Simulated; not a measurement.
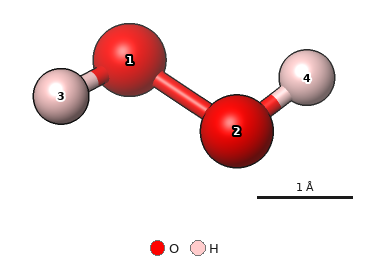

The input geometry (ball-and-stick view, seen at a tilt; atoms are numbered from 1 in the order of the input).

H2O2: single-point calculation

H2O2, computed with wB97M-V/aug-pcseg-1, RKS.

**The input**
```yaml
crystal:
  periodic: [false, false, false]
  atoms:
    - {symbol: O, position_ang: [0.426550, 0.817030, 0.736370]}
    - {symbol: O, position_ang: [1.844680, 0.778110, 0.775610]}
    - {symbol: H, position_ang: [0.180580, -0.101960, 0.932190]}
    - {symbol: H, position_ang: [2.076400, 1.707490, 0.899980]}
basis:
  gaussian:
    orbitals: aug-pcseg-1.json
    ghost_atoms: [{symbol: O, position_ang: [-1.706850, -0.707870, -1.768570]}, {symbol: O, position_ang: [-1.692970, -1.693210, -0.741890]}, {symbol: H, position_ang: [-1.131770, -0.020340, -1.388420]}, {symbol: H, position_ang: [-2.259500, -2.378700, -1.116440]}]
total_charge: 0
hamiltonian: {xc: {name: wB97M-V}}
```

Machine: 1 thread of Intel Xeon @ 2.50GHz (Skylake/Cascade Lake), 189 GiB of memory available, shared host.

Launch command:
```bash
dft run job.yaml --threads 1 --pin off --max-ram 2610MiB --events-out events.jsonl --progress --plain --runs-dir runs
```

**What the program printed**
```
Functional definition: wB97M-V
  name "wB97M-V"
  parameter omega = 0.3/bohr
  parameter cx = 0.15
  parameter cx01 = 1.007
  parameter cx10 = 0.259
  parameter css00 = 0.443
  parameter css04 = -1.437
  parameter css10 = -4.535
  parameter css20 = -3.390
  parameter css43 = 4.278
  parameter cos00 = 1.000
  parameter cos10 = 1.358
  parameter cos20 = 2.924
  parameter cos21 = -8.812
  parameter cos60 = -1.390
  parameter cos61 = 9.142
  parameter b = 6.0
  parameter c = 0.01
  gx(w, u) = 1 - cx + cx01*u + cx10*w
  gss(w, u) = css00 + css04*u^4 + css10*w + css20*w^2 + css43*w^4*u^3
  gos(w, u) = cos00 + cos10*w + (cos20 + cos21*u)*w^2 + (cos60 + cos61*u)*w^6
  exchange = spin_sum(e_x_unif_sr(omega)*gx(b97_w, b97_u_x)) + cx*exact_x_sr(omega) + exact_x_lr(omega)
  correlation = spin_sum(e_c_pw_mod_same_spin*gss(b97_w, b97_u_same))
      + integral(e_c_pw_mod_opposite_spin*gos(b97_w_opposite, b97_u_opposite)) + vv10(b, c)
902 factors; their error is unknown
386 factors; integrals over basis functions are off by at most 2.9e-5 eV
mean field evaluation 1: about -4120.0567 eV, gradient 3.1e1 eV
mean field evaluation 2: about -4120.8031 eV, gradient 2.6e1 eV
mean field evaluation 4: about -4121.8830 eV, gradient 3.7e-1 eV
mean field evaluation 8: about -4121.8751 eV, gradient 2.8e-2 eV
mean field -4121.87507481 eV, -151.4761150921 hartree, gradient 2.9e-5 eV, S^2 0.000000; 0 other end points of the search recorded, 0 dependent functions left out
reference -4121.87514495 eV, -151.4761176695 hartree; 9, 9 occupied and 119, 119 virtual orbitals, 902 factors
Total energy: -4121.87514495 eV, -151.4761176695 hartree
```

**Summary**

```csv
quantity,value
outcome,converged
total energy,−151.476118 hartree
basis functions,128
SCF solution under orbital rotations,stable
wall time,18 s
peak memory,0.29 GiB
```
